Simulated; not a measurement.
# Single-point calculation, with input and output: CF₂O₃S (charge −1)

The run: single-point calculation of CF₂O₃S, charge −1, multiplicity 2. Method and program: SVWN5/def2-SVP, UKS.

The geometry was optimised with B3LYP/def2-SVP.

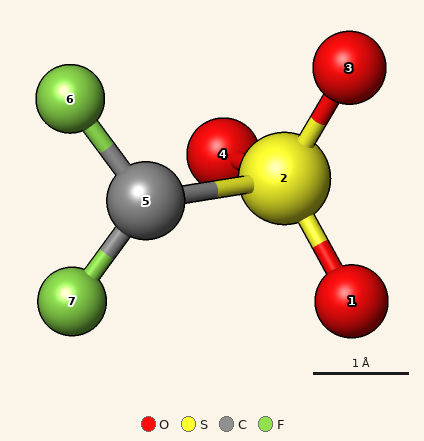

**Figure 1.** The structure as given in the input (ball-and-stick view, seen at a tilt; atoms are numbered from 1 in the order of the input).

### The input
```yaml
crystal:
  periodic: [false, false, false]
  atoms:
    - symbol: O
      position_ang: [-0.474684, -1.816302, 0.546896]
    - symbol: S
      position_ang: [0.521474, -0.866780, 0.007351]
    - symbol: O
      position_ang: [1.648845, -0.535135, 0.904054]
    - symbol: O
      position_ang: [0.889976, -1.080555, -1.416663]
    - symbol: C
      position_ang: [-0.430635, 0.728027, -0.052703]
    - symbol: F
      position_ang: [0.270955, 1.801403, -0.450772]
    - symbol: F
      position_ang: [-1.571603, 0.689792, -0.759493]
basis:
  gaussian: {orbitals: def2-SVP}
total_charge: -1
magnetization: {spin_polarized: true, initial_magnetization: 1}
hamiltonian: {xc: {name: SVWN5}}
```

Launched with:
```bash
dft run molecule.yaml --threads 8 --pin off --max-ram 17400MiB --events-out events.jsonl --progress --plain --runs-dir runs
```

### The program's output
```
Functional definition: SVWN5
  name "SVWN5"
  exchange = slater_x
  correlation = vwn5_c
1088 factors; their error is unknown
mean field evaluation 1: about -23297.9023 eV, gradient 5.6e1 eV
mean field evaluation 2: about -23211.0123 eV, gradient 1.6e2 eV
mean field evaluation 4: about -23308.7110 eV, gradient 9.8e0 eV
mean field evaluation 8: about -23309.1035 eV, gradient 2.0e-1 eV
mean field evaluation 16: about -23309.0464 eV, gradient 1.5e-3 eV
mean field -23309.04636983 eV, -856.5916546521 hartree, gradient 1.5e-5 eV, S^2 0.751510; 1 other end points of the search recorded, 0 dependent functions left out
reference -23309.04638293 eV, -856.5916551337 hartree; 33, 32 occupied and 69, 70 virtual orbitals, 1088 factors
Total energy: -23309.04638293 eV, -856.5916551337 hartree
```

### Key numbers

- outcome: converged
- total energy: −856.591655 hartree
- basis functions: 102
- ⟨S²⟩: 0.752
- SCF solution under orbital rotations: stable
- hardware: 8 threads of Arm Neoverse V2, 24 GiB of memory available, shared host
- wall time: 0.54 s (CPU time 3.1 s)
- peak memory: 0.16 GiB
